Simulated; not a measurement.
# Phonons of Zn-Re-Zn stack of (100) layers, part 3 of 3

The plan: relax Zn-Re-Zn stack of (100) layers, check its phonons, and, if the lattice is stable, compute its Eliashberg function and ρ(T).

DFT PBE, scalar-relativistic, plane waves, PAW.

So far, highest frequency, solved or plainly interpolated (cm⁻¹): step 4 (phonons: q 2×2×1, k 6×6×1) 209. Also lowest on path (cm⁻¹): step 4 -306.

## 5. Phonons: q 3×3×1, k 9×9×1

An imaginary mode on so few k-points may come from the sampling, so the phonons are repeated with another q and k mesh.

Contents of input.yaml:

```yaml
crystal:
  lattice:
    - [2.5829743333, 0.0, 0.0]
    - [0.0, 2.5829743333, 0.0]
    - [0.0, 0.0, 31.577680479]
  atoms:
    - { symbol: Zn, position: [0.0, 0.0, 0.1678969209] }
    - { symbol: Re, position: [0.5, 0.5, 0.2357494245] }
    - { symbol: Zn, position: [0.0, 0.0, 0.3036019281] }
  periodic: [true, true, false]
kpoints:
  mp_grid: { grid: [9, 9, 1] }
hamiltonian:
  xc: pbe
scf:
  occupations: { method: methfessel_paxton, width: 0.2 }
output:
  eigenvalues: true
phonons:
  method: dfpt
  qmesh: [3, 3, 1]
  temperatures: { t_max: 1000, t_step: 50 }
  qpath:
    path: [[0.0, 0.0, 0.0], [0.0, 0.5, 0.0], [0.5, 0.5, 0.0], [0.0, 0.0, 0.0]]
    npoints: 10
```

On the command line:

```sh
$ dft run input.yaml --threads 8 --pin off --max-ram 16384MiB --backend cpu --events-out ev --progress --plain --runs-dir out
```

Numbers of over 12 decimals in the logs are rounded to 6 here.

The log of the run:

```text
[...]
Crystal: 3 atoms, lattice volume = 210.679 Å³
Basis set: ecut = 420 eV, 4149 PW (Γ), exchange–correlation on 36×36×432 points (8 copies of the dense FFT grid, shifted against one another)
Bands: 24, of which v1, the nominal top of the filled ones, is band 20 counted from 1 (19 counted from 0)
Symmetry: 16 space group operations
k-points: 15 of 81 (irreducible under 8 space group operations)
[...]
SCF iter   1: F=—  HF=-17504.509347 eV  |F-HF|=—  |Δ(HF+E_count)|=         —  Δρ=3.91e-3  dr2=1.21e-1  ethr=1.77e-3  ⟨swp⟩=15.1  Hψ=3249  notcnv=0
[...]
SCF iter  11: F=-17504.500870 eV  HF=-17504.500870 eV  |F-HF|=1.09e-11  |Δ(HF+E_count)|=  6.58e-10  S|Δr|=    0.00e0  Δρ=2.30e-8  dr2=1.77e-12  ethr=1.00e-12  ⟨swp⟩=13.5  Hψ=3353  notcnv=0
SCF 1 converged in 11 iterations: F = -17504.500870 eV  dr2 = 1.77e-12
[...]
SCF converged after 11 iterations
[...]
Free energy (F): -17504.500870 eV
[...]
Internal energy: -17504.501256 eV  (E = F + TS)
E sigma→0 (E₀):  -17504.500967 eV
Entropy (-TS):   0.000386 eV (0.129 meV/atom)
Fermi energy:    -4.512305 eV
[...]
--- Band table (eV; the first three rows and the last of 15) ---
  k-point 0: bands = [... 16 lower, -9.9524, -9.7358, -6.3912, -5.3770, -3.4473, -3.4473, -1.2309, -0.6199]
  k-point 1: bands = [... 16 lower, -9.7776, -9.2937, -6.1179, -5.7089, -3.3708, -3.2904, -1.7833, -0.3667]
  k-point 2: bands = [... 16 lower, -9.4369, -7.8683, -6.4774, -5.3762, -3.1728, -2.9524, -2.6275, 0.3661]
  k-point 14: bands = [... 16 lower, -7.6845, -5.0872, -3.0375, -2.6270, -1.5243, 0.2019, 0.5097, 0.5407]
[...]
ASR residual: 3.556e-5 → 0.000e0 eV/Å²; symmetrization residual: 1.471e-5 eV/Å²
[...]
ASR residual per site (eV/Å²): 1.62e-5 3.56e-5 1.70e-5
  Γ frequencies (cm⁻¹): 0.00 0.00 0.00 74.47 74.47 83.04 83.04 128.56 159.07
--- Phonons (arbitrary-q DFPT): 3 irreducible q on the 3×3×1 mesh ---
[...]
interpolated dispersion: 31 rows × 9 modes
[...]
```

It took 57 s on 8 threads of Arm Neoverse V2, shared host; peak memory 1.5 GiB.

This step gave:

```yaml
share_of_imaginary_modes_in_the_plain_interpolation_between_solved_wavevectors: 0.0675
highest_frequency_solved_or_plainly_interpolated: 212.7 cm⁻¹
```

Solved on the 3×3×1 mesh alone; all other wavevectors are interpolated. Phonon branches along the path, in cm⁻¹:

```csv
point,branch 1,branch 2,branch 3,branch 4,branch 5,branch 6,branch 7,branch 8,branch 9
Γ,0,0,0,74,74,83,83,129,159
X,-53,38,46,56,72,113,172,199,213
M,117,119,133,133,152,185,185,192,192
Γ,0,0,0,74,74,83,83,129,159
```

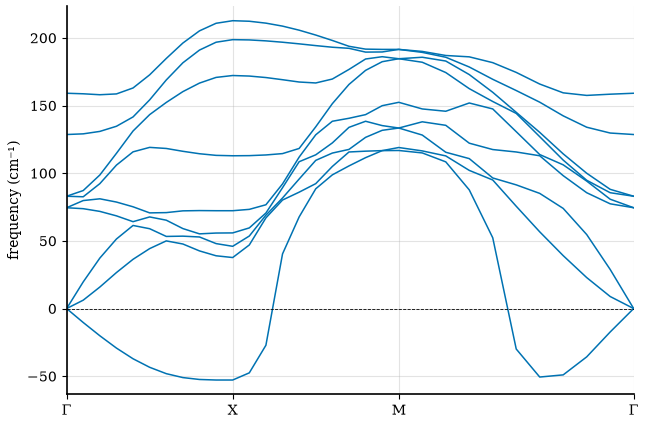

Phonon branches along the path.

Lowest modes at the softest wavevector of the mesh. The modes at q = (-0.333, 0.000, 0.000) (shares of kinetic energy by element, %) (negative means imaginary):

| mode | frequency (cm⁻¹) | Zn % | Re % |
| --- | --- | --- | --- |
| 1 | -50.2 | 18 | 82 |
| 2 | 49.5 | 100 | 0 |
| 3 | 52.6 | 20 | 80 |
| 4 | 61.2 | 82 | 18 |
| 5 | 71.9 | 59 | 41 |
| 6 | 117.0 | 95 | 5 |

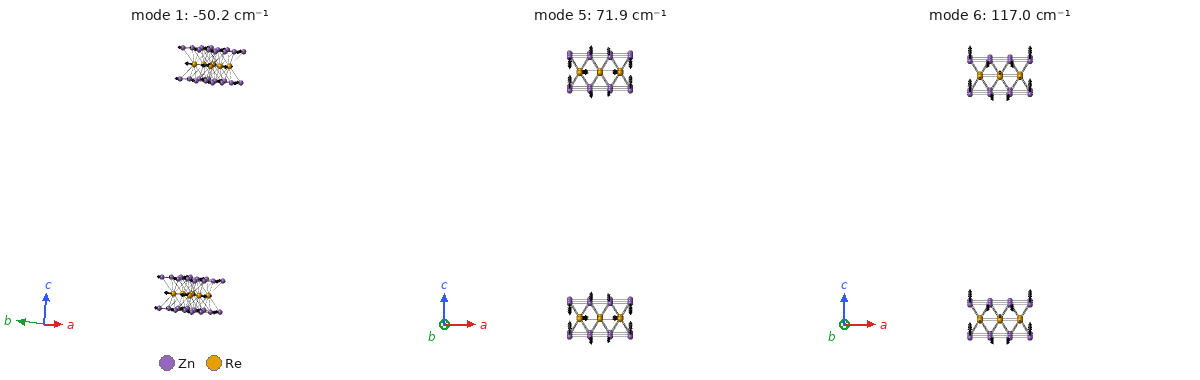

Displacement patterns of modes 1, 5 and 6 at q = (-0.333, 0.000, 0.000); arrows are exaggerated. 3×2×2 cells are drawn. Some periodic images of atoms are drawn too.

The modes has structure finer than the step of the table below, so its rows give means over 10 cm⁻¹, whole bins alone (the curve runs from -62.8 to 229 cm⁻¹). Peaks (cm⁻¹: height): Re -48.1: 0.0340, 38.0: 0.0135, 60.0: 0.0295, 78.4: 0.0254, 140.7: 0.0164, 166.3: 0.0345; Zn 72.9: 0.0473, 115.0: 0.110, 162.7: 0.0414, 190.2: 0.0612.

Phonopy on the run's constants, 21x21x1 mesh, Gaussian sigma 2.1 cm⁻¹. The modes by wavenumber; means over each step; values in 1/cm⁻¹/cell:

```
wavenumber (cm⁻¹)       Re       Zn
              -50   0.0220  0.00288
              -40   0.0149  0.00268
              -30  0.00709  0.00144
              -20  0.00337  0.00100
              -10  0.00377   6.8e-4
                0   9.6e-4   4.7e-4
               10  0.00150  0.00104
               20  0.00386  0.00187
               30  0.00600  0.00253
               40   0.0111  0.00700
               50   0.0126   0.0154
               60   0.0216   0.0188
               70   0.0189   0.0353
               80   0.0228   0.0396
               90   0.0189   0.0405
              100   0.0135   0.0303
              110   0.0107   0.0619
              120   0.0111   0.0631
              130  0.00972   0.0280
              140   0.0141   0.0256
              150   0.0133   0.0225
              160   0.0214   0.0344
              170   0.0228   0.0351
              180  0.00470   0.0345
              190  0.00480   0.0546
              200  0.00253   0.0270
              210  0.00146   0.0115
              220   3.9e-5   3.3e-4
```

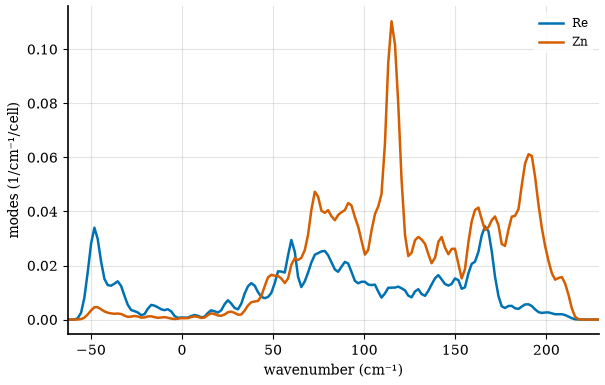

Modes against wavenumber.

No LO-TO term; unit eigenvectors of the mass-weighted matrix. Modes at Γ, with each element's share of the kinetic energy:

| mode | frequency (cm⁻¹) | symmetry | Zn % | Re % |
| --- | --- | --- | --- | --- |
| 1 | 0.0 | unnamed | 41 | 59 |
| 2 | 0.0 | unnamed | 41 | 59 |
| 3 | 0.0 | unnamed | 41 | 59 |
| 4 | 74.5 | Eg | 100 | 0 |
| 5 | 74.5 | Eg | 100 | 0 |
| 6 | 83.0 | Eu | 59 | 41 |
| 7 | 83.0 | Eu | 59 | 41 |
| 8 | 128.6 | A1g | 100 | 0 |
| 9 | 159.1 | A2u | 59 | 41 |

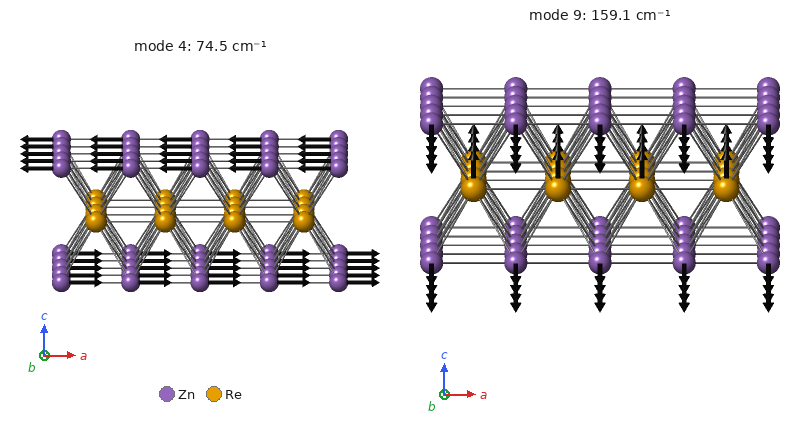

Displacement patterns of modes 4 and 9 at Γ; arrows are exaggerated. 4×4×1 cells are drawn. Some periodic images of atoms are drawn too.

Among the solved wavevectors the lowest mode, translations apart, is -50.2 cm⁻¹, imaginary.

## 6. Summary of results

* phonon run of the rows without a label of their own: PBE, q 3×3×1, k 9×9×1
* softest mode on the q mesh: -50.2 cm⁻¹ at q = (-0.333, 0, 0)
* highest frequency, solved or plainly interpolated: 213 cm⁻¹

The lattice is dynamically unstable at this level: a mode at q = (-0.333, 0, 0) is imaginary, 50.2i cm⁻¹, so no harmonic coupling constant or resistivity is defined for this structure. These meshes are coarse, and single modes of a metal can move by tens of cm⁻¹ with the k mesh. The coarser mesh found an imaginary mode at another wavevector, which this mesh lacks. Spin–orbit coupling, left out here, matters for Re. The structure was built by hand as an ordered model, and its stability against other phases was not tested.

[Logs are printed without paths, hosts, clocks, repeated set-up lines and the standing remarks that a program may print on its own settings, such as how far it seeks lower states.]

[Hosts, paths, dates, database ids (printed as entryN), source tags and the programs' standing remarks are cut or masked in the printed files.]
